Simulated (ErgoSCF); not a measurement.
# SiSe (SMILES [Si][Se]) at 5 levels

We compute a comparison of 5 runs (HF/STO-3G, HF/3-21G, HF/def2-SVP, B3LYP/6-31G, B3LYP/pcseg-2) of SiSe. 

Program for the calculation: ErgoSCF 3.8.

2 further runs of the same task are left out: 2 that didn't finish.

### Step 1. The structure to begin with

SiSe: 2 atoms, total charge 0, spin state singlet. As SMILES, `[Si][Se]`. Geometry: a GFN2-xTB relaxation, a rough one for these elements and not checked as a minimum.

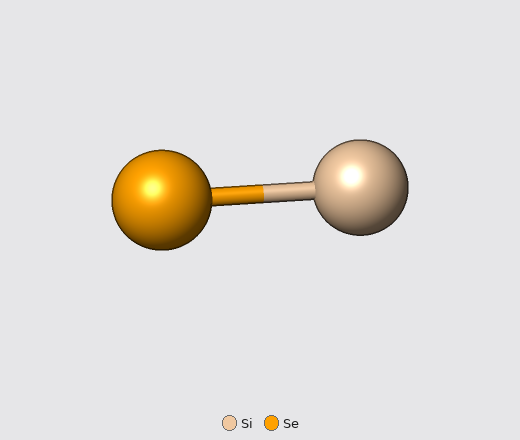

Viewed from a chosen angle; silicon light orange, selenium orange.

### Step 2. The energy at HF/STO-3G (run 1)

The input, molecule.xyz:

```xyz
2
SeSi
Si     0.000000     0.000000     0.000000
Se     0.000000     0.000000     2.124530
```

The input, job.ego:

```
# HF on SeSi
set_nthreads(1)
scf.max_number_of_iterations = 120
scf.use_diagonalization = 1
tmpdir = "."
charge = 0
scf.output_mulliken_pop = 1
basis = "STO-3G"
molecule "molecule.xyz"
run "HF"
```

The basis set STO-3G is read from a file made from the Basis Set Exchange's data (not shown).

Launch:

```console
$ ergo job.ego
```

What it wrote:

```text
[...]
INSC SCF_general constructor, number of basis functions: 27
[...]
INSC Energy   1 =      -2672.87712516944
[...]
INDE E_LUMO =          0.19329454967
[...]
INSC Energy  15 =      -2659.14132230388  ( diff      0.000000000003638 )
[...]
RESC CONVERGED after  15 iterations.
RESC FINAL ENERGY:      -2659.14132230388
[...]
INSC SCF: dipole_moment_x [atomic units] =      -0.00000000
INSC SCF: dipole_moment_y [atomic units] =       0.00000000
INSC SCF: dipole_moment_z [atomic units] =      -1.49760901
[...]
```

It took 1.9 s on 1 thread of Arm Neoverse V2, shared host; peak memory 0.26 GiB.

### Step 3. The energy at HF/3-21G (run 2)

The input, run.inp:

```
set_nthreads(1)
molecule_inline
Si     0.00000000     0.00000000     0.00000000
Se     0.00000000     0.00000000     4.01477984
EOF
basis = "3-21G"
charge = 0
scf.output_mulliken_pop = 1
scf.max_number_of_iterations = 120
scf.use_diagonalization = 1
tmpdir = "."
run "HF"
```

The basis set 3-21G is read from a file made from the Basis Set Exchange's data (not shown).

Launch:

```console
$ ergo < run.inp
```

What it wrote:

```text
[...]
INSC SCF_general constructor, number of basis functions: 35
[...]
INSC Energy   1 =      -2228.41689865861
[...]
INDE E_LUMO =          0.00777395807
[...]
INSC Energy  16 =      -2675.88771504514  ( diff     -0.000000000013642 )
[...]
RESC CONVERGED after  16 iterations.
RESC FINAL ENERGY:      -2675.88771504514
[...]
INSC SCF: dipole_moment_x [atomic units] =       0.00000000
INSC SCF: dipole_moment_y [atomic units] =       0.00000000
INSC SCF: dipole_moment_z [atomic units] =      -0.90021589
[...]
```

It took 2.1 s on 1 thread of Arm Neoverse V2, shared host; peak memory 0.26 GiB.

### Step 4. A single-point energy at HF/def2-SVP (run 3)

The input, run.inp:

```
set_nthreads(1)
scf.max_number_of_iterations = 120
tmpdir = "."
basis = "def2-SVP"
scf.use_diagonalization = 1
scf.output_mulliken_pop = 1
molecule_inline
Si   0.00000000   0.00000000   0.00000000
Se   0.00000000   0.00000000   4.01477984
EOF
run "HF"
```

The basis set def2-SVP is read from a file made from the Basis Set Exchange's data (not shown).

Launch:

```console
$ ergo run.inp
```

What it wrote:

```text
[...]
INSC SCF_general constructor, number of basis functions: 50
[...]
INSC Energy   1 =      -1776.93066871009
[...]
INDE E_LUMO =          0.01825915358
[...]
INSC Energy  18 =      -2688.39819274157  ( diff      0.000000000000000 )
[...]
RESC CONVERGED after  18 iterations.
RESC FINAL ENERGY:      -2688.39819274157
[...]
INSC SCF: dipole_moment_x [atomic units] =       0.00000000
INSC SCF: dipole_moment_y [atomic units] =       0.00000000
INSC SCF: dipole_moment_z [atomic units] =      -0.86593440
[...]
```

Wall time 7.8 s (1 thread of Arm Neoverse V2, shared host); peak memory 0.26 GiB.

Run 4 isn't shown in full; the table further down has it.

### Step 5. A single-point energy at B3LYP/pcseg-2 (run 5)

The input, job.ego:

```
set_nthreads(1)
molecule_inline
Si   0.00000000   0.00000000   0.00000000
Se   0.00000000   0.00000000   4.01477984
EOF
scf.max_number_of_iterations = 120
scf.output_mulliken_pop = 1
XC.radint = 1e-11
basis = "pcseg-2"
XC.sparse_mode = 0
tmpdir = "."
charge = 0
scf.use_diagonalization = 1
XC.angint = 41
run "B3LYP-G"
```

The basis set pcseg-2 is read from a file made from the Basis Set Exchange's data (not shown).

Launch:

```console
$ ergo job.ego
```

What it wrote:

```text
[...]
INDF Weighted mixed functional:
[...]
INSC Energy   1 =      -1329.15944595600
[...]
INDE E_LUMO =         -0.10135993994
[...]
INSC Energy  37 =      -2691.17226674575  ( diff     -0.000000000003183 )
[...]
RESC CONVERGED after  37 iterations.
RESC FINAL ENERGY:      -2691.17226674575
[...]
INSC SCF: dipole_moment_x [atomic units] =      -0.00000000
INSC SCF: dipole_moment_y [atomic units] =      -0.00000000
INSC SCF: dipole_moment_z [atomic units] =      -0.68987450
[...]
```

Run time: 94 s. Hardware: 1 thread of Arm Neoverse V2, shared host; peak memory 0.26 GiB.

### Step 6. Overview of the runs

| run | level | integration grid | radint | energy (Eh) | dipole moment (D) | wall time |
| --- | --- | --- | --- | --- | --- | --- |
| 1 | HF/STO-3G | – | – | -2659.141322 | 3.81 | 1.9 s |
| 2 | HF/3-21G | – | – | -2675.887715 | 2.29 | 2.1 s |
| 3 | HF/def2-SVP | – | – | -2688.398193 | 2.20 | 7.8 s |
| 4 | B3LYP/6-31G | Turbo | 1e-11 | -2690.699604 | 1.63 | 15 s |
| 5 | B3LYP/pcseg-2 | Turbo | 1e-11 | -2691.172267 | 1.75 | 94 s |

### Step 7. What came out

| quantity | value |
| --- | --- |
| run 5: total energy | -2691.17227 Eh |
| run 5: dipole moment | 1.75 D |

**Reading.** The dipole moment (its size) runs from 1.63 D (B3LYP/6-31G) to 3.81 D (HF/STO-3G). The two ends differ in method and basis. In run 1 the basis is minimal, so the values are rough. All runs together took 2 min, the longest 94 s.
